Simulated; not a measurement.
## Slab bands of 1T-HfTe2, single

Wanted: the bands of 1T-HfTe2, single, and its levels against the vacuum.

Method: plane-wave DFT, PBE-D3(BJ), built-in PAW, in the first sound run; inputs show where later runs differ.

## (1) Set-up

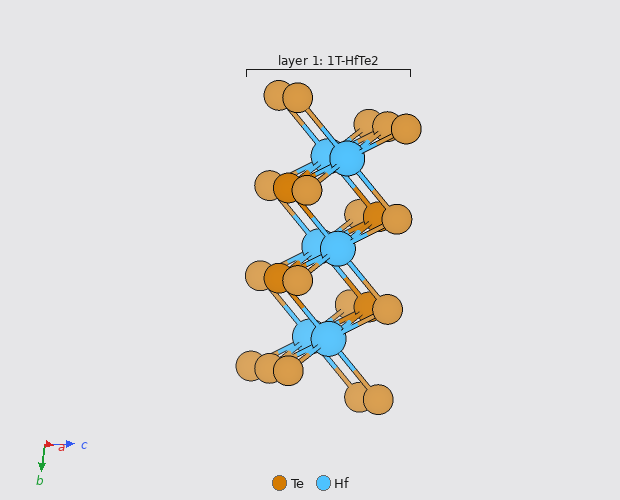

The starting structure, seen from the side, with the c axis across the page (tellurium orange, hafnium blue). 1×2×1 cells are drawn. Some periodic images of atoms are drawn too.

The cell holds 3 atoms: 2 Te and 1 Hf. Its edges and angles: a = 3.970 Å, b = 3.970 Å, c = 21.793 Å, α = 90.0°, β = 90.0°, γ = 120.0°. Vacuum lies along c.

Coordinates:

```cif
data_structure
_symmetry_space_group_name_H-M 'P 1'
_symmetry_Int_Tables_number 1
_cell_length_a 3.9700
_cell_length_b 3.9700
_cell_length_c 21.7931
_cell_angle_alpha 90.000
_cell_angle_beta 90.000
_cell_angle_gamma 120.000
_cell_volume 297.46
loop_
_atom_site_label
_atom_site_type_symbol
_atom_site_fract_x
_atom_site_fract_y
_atom_site_fract_z
_atom_site_occupancy
Te1 Te 0.66667 0.33333 0.41297 1
Hf2 Hf 0.00000 0.00000 0.50000 1
Te3 Te 0.33333 0.66667 0.58703 1
```

## (2) Relaxation

The structure is relaxed first, because levels and dipoles at a surface follow the positions of the outer atoms.

The input, input.yaml:

```yaml
crystal:
  lattice:
    - [3.97, 0.0, 0.0]
    - [-1.985, 3.438120853, 0.0]
    - [0.0, 0.0, 21.7931473299]
  atoms:
    - { symbol: Te, position: [0.6666666667, 0.3333333333, 0.412973852] }
    - { symbol: Hf, position: [0.0, 0.0, 0.5] }
    - { symbol: Te, position: [0.3333333333, 0.6666666667, 0.587026148] }
kpoints:
  mp_grid: { grid: [12, 12, 1] }
hamiltonian:
  xc: pbe
  dispersion: d3bj
scf:
  occupations: { method: fermi_dirac, width: 0.1 }
  convergence: { dr2_threshold: 1.0e-08 }
efield:
  axis: 3
  dipole_correction: true
  ramp_position: 0.97
  ramp_width: 0.06
relax:
  f_tol: 0.01
  max_steps: 60
output:
  write_potential: true
  write_density: true
  volumetric_format: npy
```

Run with:

```console
> dft run input.yaml --threads 2 --pin off --max-ram 3072MiB --backend cpu --events-out ev --progress --plain --runs-dir out
```

Numbers of over 12 decimals in the logs are rounded to 6 here.

What it wrote:

```text
Engine: dft, aarch64-unknown-linux-gnu
Pseudopotentials: kind: paw
Pseudopotential: Te, paw, valence charge 16, recommended cutoff 420 eV (normal), Te.paw
Pseudopotential: Hf, paw, valence charge 26, recommended cutoff 420 eV (normal), Hf.paw
Functional definition: PBE
  parameter kappa = 0.804
  parameter beta = 0.066725
  exchange = pbe_x(kappa = kappa, mu = beta*pi^2/3)
  correlation = pbe_c(beta = beta)
Crystal: 3 atoms, lattice volume = 297.462 Å³
Basis set: ecut = 420 eV, 5869 PW (Γ), exchange–correlation on 54×54×300 points (8 copies of the dense FFT grid, shifted against one another)
Bands: 35, of which v1, the nominal top of the filled ones, is band 29 counted from 1 (28 counted from 0)
Symmetry: 6 space group operations
k-points: 19 of 144 (time reversal used)
Non-local potential: Te, projectors of the file, l = 0: 2, l = 1: 2, l = 2: 2, l = 3: 2
Non-local potential: Hf, projectors of the file, l = 0: 3, l = 1: 2, l = 2: 2, l = 3: 3
PAW form: soft (Blöchl's): semilocal exchange-correlation on the pseudo side does not see the compensation charge
PAW one-centre angular grid: Te, 590 points (default); XC on 64 Gauss nodes
PAW one-centre angular grid: Hf, 590 points (default); XC on 64 Gauss nodes
Initial density: superposition of atomic densities (neutral atoms: chi_scale 0, normalization atom), corrected by the library's trained network
Initial wavefunctions: pseudopotential atomic-orbital guess
Functional: x = pbe(κ = 0.804, μ = 0.219515), c = pbe(β = 0.066725)
SCF iter   1: F=—  HF=-29684.484707 eV  |F-HF|=—  |Δ(HF+E_count)|=         —  Δρ=1.08e-3  dr2=1.58e-2  ethr=1.77e-3  p=0.000 e·Å  D=7.25e-14 V/Å  ΔV_dip=-0.00 eV  dr2_dipole=1.34e-8  V_vac-E_F(+/−)=4.57/4.57 eV  ⟨swp⟩=8.7  Hψ=2925  notcnv=0
efield: sawtooth ramp at fractional position 0.9700 (set: `efield.ramp_position`, or a place that a band, a saddle search or an elastic batch's reference lends), width 0.0600; the density the first Hamiltonian is built on has a dipole p = 0.000 e·Å; the dipole correction subtracts the counter field D = 7.25e-14 V/Å, which shifts the + side's vacuum level by -0.00 eV against the − side's; the planar-averaged density in the ramp window peaks in size at 8.0e-7 e/Å³
preconditioner: auto → LDOS  [metal: Δε(μ)=0.118 eV  Ē_g=11.195 eV  σ=0.100 eV  W_gap=0.27  n_scr=56 (ndim 8)  ℏωp=11.8 eV  f_vac=0.662  D(μ)=0.78/eV (n_scr^D=4)  β→1.0]
SCF iter   2: F=—  HF=-29684.494474 eV  |F-HF|=—  |Δ(HF+E_count)|=   9.77e-3  Δρ=1.75e-3  dr2=6.64e-2  ethr=2.72e-5  p=-0.000 e·Å  D=-5.74e-5 V/Å  ΔV_dip=0.00 eV  dr2_dipole=1.06e-7  V_vac-E_F(+/−)=4.89/4.89 eV  ⟨swp⟩=3.0  Hψ=1606  notcnv=0
SCF iter   3: F=—  HF=-29684.484156 eV  |F-HF|=—  |Δ(HF+E_count)|=   1.03e-2  Δρ=1.84e-4  dr2=1.91e-4  ethr=2.72e-5  p=-0.000 e·Å  D=-1.04e-5 V/Å  ΔV_dip=0.00 eV  dr2_dipole=2.17e-11  V_vac-E_F(+/−)=4.71/4.71 eV  ⟨swp⟩=2.1  Hψ=1306  notcnv=0
SCF iter   4: F=—  HF=-29684.484132 eV  |F-HF|=—  |Δ(HF+E_count)|=   2.40e-5  Δρ=8.02e-5  dr2=4.31e-5  ethr=3.29e-7  p=0.000 e·Å  D=6.47e-7 V/Å  ΔV_dip=-0.00 eV  dr2_dipole=3.01e-13  V_vac-E_F(+/−)=4.71/4.71 eV  ⟨swp⟩=2.0  Hψ=1200  notcnv=0
SCF iter   5: F=—  HF=-29684.484120 eV  |F-HF|=—  |Δ(HF+E_count)|=   1.18e-5  Δρ=2.62e-5  dr2=1.55e-6  ethr=7.44e-8  p=0.000 e·Å  D=1.02e-6 V/Å  ΔV_dip=-0.00 eV  dr2_dipole=9.33e-14  V_vac-E_F(+/−)=4.71/4.71 eV  ⟨swp⟩=3.0  Hψ=1409  notcnv=0
SCF iter   6: F=—  HF=-29684.484146 eV  |F-HF|=—  |Δ(HF+E_count)|=   2.59e-5  Δρ=6.09e-6  dr2=1.50e-7  ethr=2.67e-9  p=0.000 e·Å  D=5.37e-7 V/Å  ΔV_dip=-0.00 eV  dr2_dipole=1.29e-12  V_vac-E_F(+/−)=4.71/4.71 eV  ⟨swp⟩=2.0  Hψ=1218  notcnv=0
SCF iter   7: F=—  HF=-29684.484146 eV  |F-HF|=—  |Δ(HF+E_count)|=   6.10e-8  Δρ=2.13e-6  dr2=4.24e-8  ethr=2.58e-10  p=0.000 e·Å  D=1.15e-7 V/Å  ΔV_dip=-0.00 eV  dr2_dipole=2.25e-14  V_vac-E_F(+/−)=4.71/4.71 eV  ⟨swp⟩=2.0  Hψ=1043  notcnv=0
SCF iter   8: F=-29684.484146 eV  HF=-29684.484146 eV  |F-HF|=1.02e-8  |Δ(HF+E_count)|=   3.54e-8  Δρ=5.30e-7  dr2=6.19e-10  ethr=1.72e-11  p=0.000 e·Å  D=7.61e-8 V/Å  ΔV_dip=-0.00 eV  dr2_dipole=1.39e-13  V_vac-E_F(+/−)=4.71/4.71 eV  ⟨swp⟩=6.7  Hψ=4176  notcnv=0
SCF 1 converged in 8 iterations: F = -29684.484146 eV  dr2 = 6.19e-10
  greatest PAW one-centre occupation: 0.998 electrons in one spin orbital (limit 2), on the Hf atom at site 1 (counted from 0), in its partial waves of l = 3
relax step   1: F+E_penalty+E_count = -29684.48414608 eV  Δ(F+E_penalty+E_count) = +0.000e0 eV  max|allowed force component| = 1.095e0 eV/Å  Δτ_max = 0.0000 Å  (8 SCF iters, accepted)
Initial density: handed on by an earlier stage of this run
Initial wavefunctions: those handed on with the density
iter 1 solved again at ethr=3.51e-4 eV; its pass at ethr=3.10e-3 eV (dr2=2.04e-1 eV) is discarded
SCF iter   1: F=—  HF=-29684.630230 eV  |F-HF|=—  |Δ(HF+E_count)|=         —  Δρ=5.03e-3  dr2=2.07e-1  ethr=3.51e-4  p=0.000 e·Å  D=7.61e-8 V/Å  ΔV_dip=-0.00 eV  dr2_dipole=3.36e-13  V_vac-E_F(+/−)=4.87/4.87 eV  ⟨swp⟩=1.4  Hψ=2682  notcnv=0
efield: sawtooth ramp at fractional position 0.9700 (set: `efield.ramp_position`, or a place that a band, a saddle search or an elastic batch's reference lends), width 0.0600; the density the first Hamiltonian is built on has a dipole p = 0.000 e·Å; the dipole correction subtracts the counter field D = 7.61e-8 V/Å, which shifts the + side's vacuum level by -0.00 eV against the − side's; the planar-averaged density in the ramp window peaks in size at 2.6e-6 e/Å³
preconditioner: auto → LDOS  [metal: Δε(μ)=0.087 eV  Ē_g=11.474 eV  σ=0.100 eV  W_gap=0.21  n_scr=56 (ndim 8)  ℏωp=11.8 eV  f_vac=0.681  D(μ)=0.68/eV (n_scr^D=4)  β→1.0]
SCF iter   2: F=—  HF=-29684.663230 eV  |F-HF|=—  |Δ(HF+E_count)|=   3.30e-2  Δρ=4.76e-3  dr2=4.00e-1  ethr=3.51e-4  p=-0.000 e·Å  D=-1.13e-6 V/Å  ΔV_dip=0.00 eV  dr2_dipole=8.74e-11  V_vac-E_F(+/−)=4.40/4.40 eV  ⟨swp⟩=4.8  Hψ=1610  notcnv=0
SCF iter   3: F=—  HF=-29684.596265 eV  |F-HF|=—  |Δ(HF+E_count)|=   6.70e-2  Δρ=7.36e-4  dr2=2.06e-3  ethr=3.51e-4  p=0.000 e·Å  D=1.14e-6 V/Å  ΔV_dip=-0.00 eV  dr2_dipole=1.29e-10  V_vac-E_F(+/−)=4.76/4.76 eV  ⟨swp⟩=3.0  Hψ=1037  notcnv=0
SCF iter   4: F=—  HF=-29684.596224 eV  |F-HF|=—  |Δ(HF+E_count)|=   4.10e-5  Δρ=2.04e-4  dr2=1.15e-4  ethr=3.54e-6  p=-0.000 e·Å  D=-1.86e-6 V/Å  ΔV_dip=0.00 eV  dr2_dipole=1.47e-10  V_vac-E_F(+/−)=4.77/4.77 eV  ⟨swp⟩=2.4  Hψ=1198  notcnv=0
[...]
preconditioner: auto → LDOS  [metal: Δε(μ)=0.097 eV  Ē_g=11.366 eV  σ=0.100 eV  W_gap=0.24  n_scr=56 (ndim 8)  ℏωp=11.8 eV  f_vac=0.674  D(μ)=0.64/eV (n_scr^D=4)  β→1.0]
SCF iter   2: F=—  HF=-29684.641780 eV  |F-HF|=—  |Δ(HF+E_count)|=   6.84e-3  Δρ=1.78e-3  dr2=6.13e-2  ethr=3.62e-5  p=0.000 e·Å  D=4.48e-7 V/Å  ΔV_dip=-0.00 eV  dr2_dipole=1.35e-11  V_vac-E_F(+/−)=4.92/4.92 eV  ⟨swp⟩=3.3  Hψ=1294  notcnv=0  recentre
SCF iter   3: F=—  HF=-29684.632478 eV  |F-HF|=—  |Δ(HF+E_count)|=   9.30e-3  Δρ=4.95e-4  dr2=1.82e-3  ethr=3.62e-5  p=-0.000 e·Å  D=-5.56e-8 V/Å  ΔV_dip=0.00 eV  dr2_dipole=8.37e-14  V_vac-E_F(+/−)=4.76/4.76 eV  ⟨swp⟩=2.1  Hψ=921  notcnv=0
SCF iter   4: F=—  HF=-29684.632245 eV  |F-HF|=—  |Δ(HF+E_count)|=   2.33e-4  Δρ=8.84e-5  dr2=1.74e-5  ethr=3.14e-6  p=0.000 e·Å  D=3.20e-8 V/Å  ΔV_dip=-0.00 eV  dr2_dipole=9.96e-13  V_vac-E_F(+/−)=4.77/4.77 eV  ⟨swp⟩=2.1  Hψ=914  notcnv=0
SCF iter   5: F=—  HF=-29684.632215 eV  |F-HF|=—  |Δ(HF+E_count)|=   3.04e-5  Δρ=3.80e-5  dr2=8.06e-6  ethr=3.00e-8  p=0.000 e·Å  D=1.34e-7 V/Å  ΔV_dip=-0.00 eV  dr2_dipole=3.29e-13  V_vac-E_F(+/−)=4.77/4.77 eV  ⟨swp⟩=2.3  Hψ=1238  notcnv=0
SCF iter   6: F=—  HF=-29684.632238 eV  |F-HF|=—  |Δ(HF+E_count)|=   2.35e-5  Δρ=1.17e-5  dr2=3.50e-7  ethr=1.39e-8  p=0.000 e·Å  D=1.60e-8 V/Å  ΔV_dip=-0.00 eV  dr2_dipole=1.07e-14  V_vac-E_F(+/−)=4.77/4.77 eV  ⟨swp⟩=2.0  Hψ=992  notcnv=0
SCF iter   7: F=—  HF=-29684.632239 eV  |F-HF|=—  |Δ(HF+E_count)|=   8.80e-7  Δρ=3.40e-6  dr2=1.44e-7  ethr=6.04e-10  p=0.000 e·Å  D=1.43e-8 V/Å  ΔV_dip=-0.00 eV  dr2_dipole=2.23e-16  V_vac-E_F(+/−)=4.77/4.77 eV  ⟨swp⟩=2.2  Hψ=1077  notcnv=0
SCF iter   8: F=-29684.632239 eV  HF=-29684.632239 eV  |F-HF|=1.21e-8  |Δ(HF+E_count)|=   4.75e-8  Δρ=1.03e-6  dr2=5.60e-9  ethr=1.72e-11  p=0.000 e·Å  D=2.40e-8 V/Å  ΔV_dip=-0.00 eV  dr2_dipole=1.55e-14  V_vac-E_F(+/−)=4.77/4.77 eV  ⟨swp⟩=7.7  Hψ=4399  notcnv=0
SCF 3 converged in 8 iterations: F = -29684.632239 eV  dr2 = 5.60e-9
relax step   3: F+E_penalty+E_count = -29684.63223906 eV  Δ(F+E_penalty+E_count) = -3.595e-2 eV  max|allowed force component| = 7.392e-2 eV/Å  Δτ_max = 0.0548 Å  (8 SCF iters, accepted)
SCF iter   1: F=—  HF=-29684.632871 eV  |F-HF|=—  |Δ(HF+E_count)|=         —  Δρ=2.05e-4  dr2=3.58e-4  ethr=7.28e-6  p=0.000 e·Å  D=2.40e-8 V/Å  ΔV_dip=-0.00 eV  dr2_dipole=2.17e-14  V_vac-E_F(+/−)=4.76/4.76 eV  ⟨swp⟩=2.2  Hψ=1208  notcnv=0
efield: sawtooth ramp at fractional position 0.9700 (set: `efield.ramp_position`, or a place that a band, a saddle search or an elastic batch's reference lends), width 0.0600; the density the first Hamiltonian is built on has a dipole p = 0.000 e·Å; the dipole correction subtracts the counter field D = 2.40e-8 V/Å, which shifts the + side's vacuum level by -0.00 eV against the − side's; the planar-averaged density in the ramp window peaks in size at 3.3e-6 e/Å³
preconditioner: auto → LDOS  [metal: Δε(μ)=0.058 eV  Ē_g=11.367 eV  σ=0.100 eV  W_gap=0.14  n_scr=56 (ndim 8)  ℏωp=11.8 eV  f_vac=0.674  D(μ)=0.68/eV (n_scr^D=4)  β→1.0]
SCF iter   2: F=—  HF=-29684.632941 eV  |F-HF|=—  |Δ(HF+E_count)|=   7.01e-5  Δρ=2.10e-4  dr2=8.33e-4  ethr=6.18e-7  p=-0.000 e·Å  D=-3.59e-8 V/Å  ΔV_dip=0.00 eV  dr2_dipole=9.38e-14  V_vac-E_F(+/−)=4.78/4.78 eV  ⟨swp⟩=2.4  Hψ=997  notcnv=0
SCF iter   3: F=—  HF=-29684.632825 eV  |F-HF|=—  |Δ(HF+E_count)|=   1.16e-4  Δρ=5.09e-5  dr2=3.36e-5  ethr=6.18e-7  p=0.000 e·Å  D=1.52e-8 V/Å  ΔV_dip=-0.00 eV  dr2_dipole=4.27e-14  V_vac-E_F(+/−)=4.76/4.76 eV  ⟨swp⟩=3.0  Hψ=1305  notcnv=0
SCF iter   4: F=—  HF=-29684.632814 eV  |F-HF|=—  |Δ(HF+E_count)|=   1.09e-5  Δρ=9.94e-6  dr2=3.05e-7  ethr=5.79e-8  p=-0.000 e·Å  D=-9.27e-9 V/Å  ΔV_dip=0.00 eV  dr2_dipole=4.84e-15  V_vac-E_F(+/−)=4.77/4.77 eV  ⟨swp⟩=2.0  Hψ=1121  notcnv=0
SCF iter   5: F=—  HF=-29684.632842 eV  |F-HF|=—  |Δ(HF+E_count)|=   2.73e-5  Δρ=1.47e-6  dr2=5.74e-9  ethr=1.72e-11  p=-0.000 e·Å  D=-1.27e-9 V/Å  ΔV_dip=0.00 eV  dr2_dipole=9.08e-16  V_vac-E_F(+/−)=4.77/4.77 eV  ⟨swp⟩=8.1  Hψ=4877  notcnv=0
SCF iter   6: F=-29684.632842 eV  HF=-29684.632842 eV  |F-HF|=6.17e-9  |Δ(HF+E_count)|=   2.65e-8  Δρ=4.72e-7  dr2=3.89e-10  ethr=9.90e-12  p=0.000 e·Å  D=6.03e-9 V/Å  ΔV_dip=-0.00 eV  dr2_dipole=2.35e-15  V_vac-E_F(+/−)=4.77/4.77 eV  ⟨swp⟩=6.1  Hψ=4146  notcnv=0
SCF 4 converged in 6 iterations: F = -29684.632842 eV  dr2 = 3.89e-10
relax step   4: F+E_penalty+E_count = -29684.63284164 eV  Δ(F+E_penalty+E_count) = -6.026e-4 eV  max|allowed force component| = 3.634e-3 eV/Å  Δτ_max = 0.0078 Å  (6 SCF iters, accepted)
NSCF: frozen V_eff on 19 k-points
the band table was solved once a step of the walk had ended and its energy, with any forces and stress, was formed, with the checks that follow a solve (3017 applications of the Hamiltonian). They found nothing against the state; the energy, forces and stress were not computed again (output.eigenvalues in the input reference)
WARN: The output density's exchange-correlation potential varies sharply where the density is thin. Do not read a vacuum level from v_tot or v_xc, or from such a field of the output density. On a cell that repeats whose density bears no net charge and no dipole along the vacuum's axis use v_es (v_loc + v_h of the components); under efield.dipole_correction with no amplitude use v_es + v_field, which holds any externa [...]
SCF converged after 6 iterations
Free energy (F): -29684.632842 eV
Harris-Foulkes:  -29684.632842 eV  (|F-HF|=6.17e-9)
Internal energy: -29684.610733 eV  (E = F + TS)
E sigma→0 (E₀):  -29684.621787 eV
Entropy (-TS):   -0.022108 eV (-7.369 meV/atom)
Fermi energy:    0.110389 eV
Dipole field:    D = -0.000000 V/Å  (p = -0.000000 e·Å, saw-weighted, corrected)
Work function:   Φ+ = 4.7656 eV   Φ− = 4.7656 eV
Levels:          The Fermi level and band energies are counted from a zero that moves with the ramp; work functions are not
--- Per-component energies (eV) ---
  E_band       = -1289.567915
  E_kinetic    = 780.985416
  E_local      = -57454.397442  (includes V_loc(G=0)·N_el)
  E_nonlocal   = -1864.498839
  E_hartree    = 28528.026866
  E_xc         = -547.381293
  E_vxc        = -472.832610  (∫ρ·V_xc dr)
  E_paw        = -16251.561191  (= ΣΔE_a)
  E_vpaw       = 665.122797  (= ΣTr[D̂ρ^β])
  E_aug_tail   = -0.000399  (compensation charges beyond the density's cutoff)
  E_efield     = 0.000000  (sawtooth field / dipole correction)
  E_vefield    = 0.000000  (∫n·V_field dr)
  E_ewald      = 17125.104833
  E_disp       = -0.888684  (pairwise vdW)
  E_smearing   = -0.022108  (= −TS)
  E_closure    = 0.000000  (closes the sum)
  Σ components = -29684.632842   (vs F -29684.632842, Δ=0.00e0)
--- Forces (eV/Å), atoms counted from 1 ---
  atom   1  Te     0.00000000     0.00000000    -0.00363424
  atom   2  Hf    -0.00000000     0.00000000    -0.00000009
  atom   3  Te     0.00000000    -0.00000000     0.00363435
  max |Σ_I F_I| component: 1.07e-8 eV/Å
--- Band table (eV; the first three rows and the last of 19) ---
  k-point 0: bands = [... 25 lower, -1.9477, -1.2804, 0.4524, 0.4524, 1.0403, 1.0403, 1.1353, 3.9127, ... 2 higher]
  k-point 1: bands = [... 25 lower, -1.9259, -1.0593, -0.3292, 0.0823, 1.0169, 1.4108, 1.5148, 3.7607, ... 2 higher]
  k-point 2: bands = [... 25 lower, -1.8818, -1.4905, -0.8683, -0.3968, 0.8161, 1.8727, 1.8956, 3.3242, ... 2 higher]
  k-point 18: bands = [... 25 lower, -3.5043, -2.3808, -2.0553, -2.0553, 1.6481, 2.1981, 2.1981, 3.9280, ... 2 higher]
--- Relaxed structure (4 steps of the walk, 4 accepted, 0 SCFs on fresh bases) ---
  F+E_penalty+E_count = -29684.63284164 eV   max|allowed force component| = 3.634e-3 eV/Å
  atoms:
    - { symbol: Te, position: [0.666667, 0.333333, 0.419048] }
    - { symbol: Hf, position: [0, 0, 0.500000] }
    - { symbol: Te, position: [0.333333, 0.666667, 0.580952] }
```

The job ended after 65 s (2 threads of Arm Neoverse N1, shared host; peak memory 0.56 GiB; 2.1 min of CPU time).

Relaxation path:

| step | energy less that of the first step (eV) | largest force component (eV/Å) |
| --- | --- | --- |
| 1 | 0.0000 | 1.0954 |
| 2 | -0.1121 | 0.5867 |
| 3 | -0.1481 | 0.0739 |
| 4 | -0.1487 | 0.0036 |

Forces are held to the 6 operations that the run works with; a distortion that breaks them can't arise in this run.

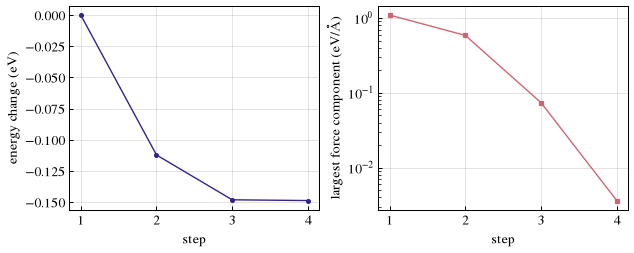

Energy and largest force along the relaxation.

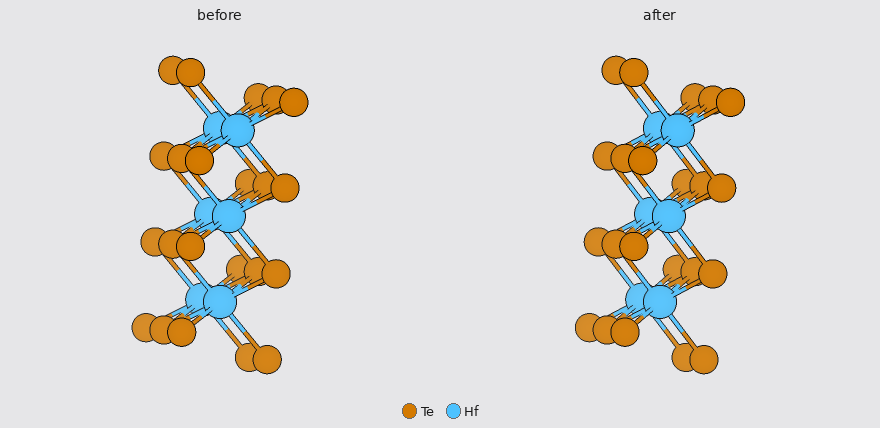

Before and after, at one scale.

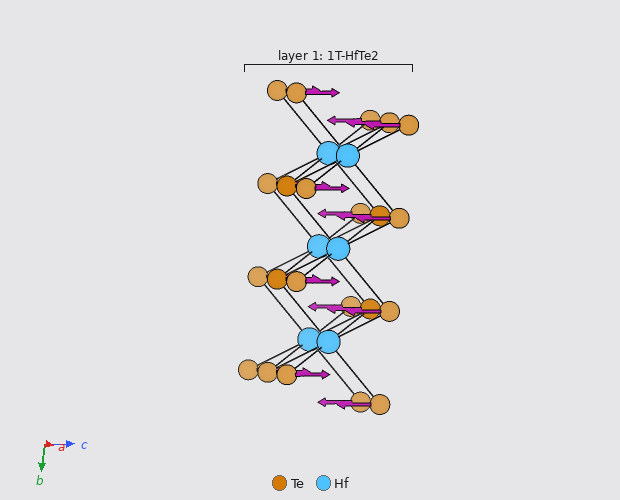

Displacements in the relaxation, exaggerated; the longest in the cell stands for 0.13 Å. 1×2×1 cells are drawn. Some periodic images of atoms are drawn too.

The atoms that moved most (Å):

| atom | dx | dy | dz | length |
| --- | --- | --- | --- | --- |
| Te3 | 0.000 | 0.000 | -0.132 | 0.132 |
| Te1 | 0.000 | 0.000 | 0.132 | 0.132 |

The relaxed structure:

```cif
data_structure
_symmetry_space_group_name_H-M 'P 1'
_symmetry_Int_Tables_number 1
_cell_length_a 3.9700
_cell_length_b 3.9700
_cell_length_c 21.7931
_cell_angle_alpha 90.000
_cell_angle_beta 90.000
_cell_angle_gamma 120.000
_cell_volume 297.46
loop_
_atom_site_label
_atom_site_type_symbol
_atom_site_fract_x
_atom_site_fract_y
_atom_site_fract_z
_atom_site_occupancy
Te1 Te 0.66667 0.33333 0.41905 1
Hf2 Hf 0.00000 0.00000 0.50000 1
Te3 Te 0.33333 0.66667 0.58095 1
```

This step gave:

```yaml
energy_at_zero_smearing: -29684.6218 eV
work_function_upper_face: 4.766 eV
```

The relaxation took 4 steps and lowered the energy by 0.15 eV; the largest force on the free atoms ends at 0.0036 eV/Å.

The work function of the upper face is 4.77 eV.

(Continued in part 2 of 2.)

[Logs are printed without paths, hosts, clocks, repeated set-up lines and the standing remarks that a program may print on its own settings, such as how far it seeks lower states.]

[Hosts, paths, dates, database ids (printed as entryN), source tags and the programs' standing remarks are cut or masked in the printed files.]

[Maps of the electrostatic potential energy from the program leave out the sawtooth potential of an applied field or a dipole correction, so their vacuum need not be flat; planar profiles and work functions include it.]
